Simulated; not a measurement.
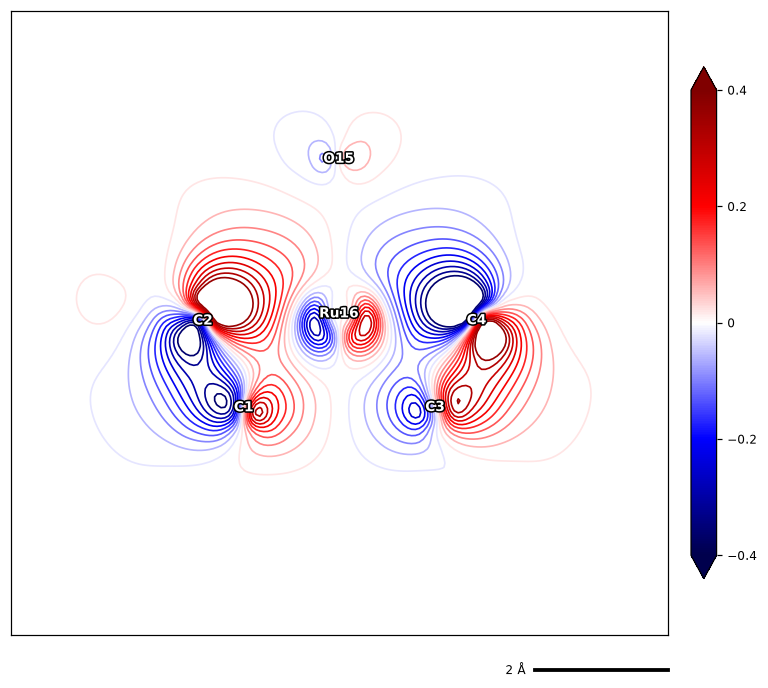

C4H6F8O3Ru (SMILES [OH2]->[Ru]12(<-[OH2])(<-[OH2])(<-[C](F)(F)=[C]->1(F)F)<-[C](F)(F)=[C]->2(F)F). The HOMO on the plane of atoms C4, Ru16 and O15 (values in Å⁻³ᐟ²; the overall sign is arbitrary).

Geometry: PBE-D3(BJ)/def2-SVP; core potentials replace the inner electrons of Ru.

Computed with isolated molecule in a Gaussian basis; Kohn-Sham density functional theory, functional PBE0.

Input file:

```
crystal:
  periodic: [false, false, false]
  atoms:
    - {symbol: C, position_ang: [1.478531, -0.379188, 1.148889]}
    - {symbol: C, position_ang: [2.039083, 0.342831, 0.016580]}
    - {symbol: C, position_ang: [-1.390522, -0.662587, 1.127200]}
    - {symbol: C, position_ang: [-2.065523, -0.056377, -0.010729]}
    - {symbol: F, position_ang: [1.796475, -1.738137, 1.209432]}
    - {symbol: F, position_ang: [1.533656, 0.122990, 2.402113]}
    - {symbol: F, position_ang: [2.928479, -0.310152, -0.809689]}
    - {symbol: F, position_ang: [2.523798, 1.621197, 0.253569]}
    - {symbol: F, position_ang: [-1.558084, -0.187547, 2.381207]}
    - {symbol: F, position_ang: [-1.441900, -2.058017, 1.179664]}
    - {symbol: F, position_ang: [-2.787666, 1.106514, 0.226302]}
    - {symbol: F, position_ang: [-2.807123, -0.860812, -0.848064]}
    - {symbol: O, position_ang: [0.192057, -1.862156, -1.004657]}
    - {symbol: O, position_ang: [-0.208334, 2.057191, 0.724330]}
    - {symbol: O, position_ang: [-0.082539, 1.035320, -2.262991]}
    - {symbol: Ru, position_ang: [-0.008730, 0.107243, -0.127238]}
    - {symbol: H, position_ang: [-0.532227, -2.347881, -0.544217]}
    - {symbol: H, position_ang: [0.995904, -2.195533, -0.541074]}
    - {symbol: H, position_ang: [-1.055692, 2.444833, 0.421287]}
    - {symbol: H, position_ang: [0.525021, 2.621565, 0.403582]}
    - {symbol: H, position_ang: [-0.805461, 0.524676, -2.678049]}
    - {symbol: H, position_ang: [0.730798, 0.674039, -2.667455]}
basis:
  gaussian:
    orbitals: def2-SVP
hamiltonian:
  xc: {name: PBE0}
output:
  forces: true
  orbitals: {seedname: orbitals}
```

Launched as:

```sh
dft run input.yaml --threads 8 --pin off --max-ram 13920MiB --events-out events.jsonl --progress --plain --runs-dir runs
```

**Where does this orbital lie, and at what energy?**

It lies mainly on C2 (about 20 %), C4 (about 20 %), Ru16 (about 10 %), C1 (about 5 %), C3 (about 5 %), F7 (about 5 %) and F12 (about 5 %). Its energy is −6.33 eV.

Timing: the run behind this (22 atoms in its input) took 4.2 s of wall time on 8 threads of Intel Xeon 6975P-C (Granite Rapids). The host was shared with other jobs. The program was a development build.
